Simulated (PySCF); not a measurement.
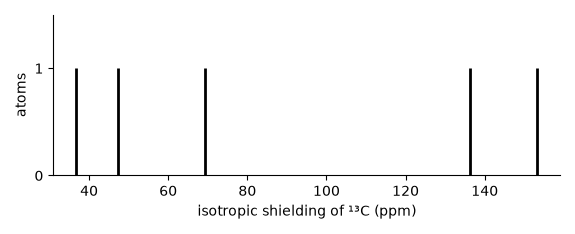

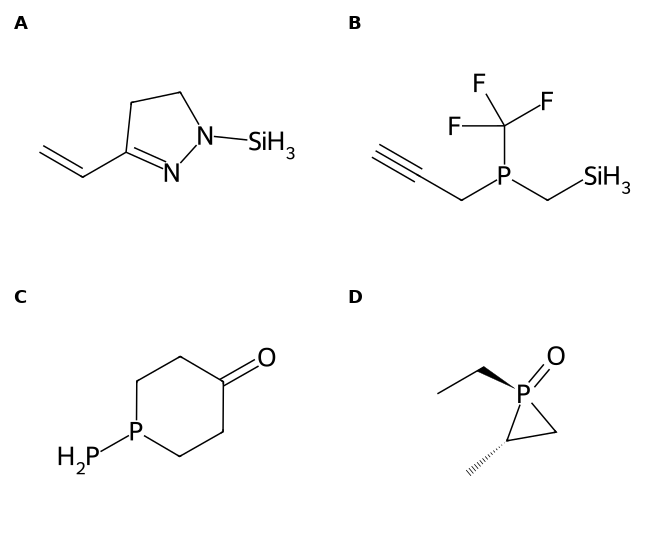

The sticks are computed shieldings of one of the molecules, for one fixed geometry (GFN2-xTB) with near-equal lines merged to their mean. Low shielding means a high chemical shift. Method: GIAO PBE0/pcSseg-1 NMR shielding, non-relativistic, gas phase (PySCF 2.14.0).

> Which molecule gives this pattern?

A, `C=CC1=NN([SiH3])CC1`. Its 5 C atoms give lines at 36.7, 47.3, 69.2, 136.4, 153.3 ppm.

The geometry is semi-empirical. Around P, Si such bond lengths and angles can be off by a tenth of an ångström or more and by several degrees, and values that hang on the shape move with them.

Cost: 4 timed runs behind this (PBE0/pcSseg-1 NMR shielding; inputs of 18 atoms) took 76 s to 2.2 min of wall time each, on one thread (processor not recorded).
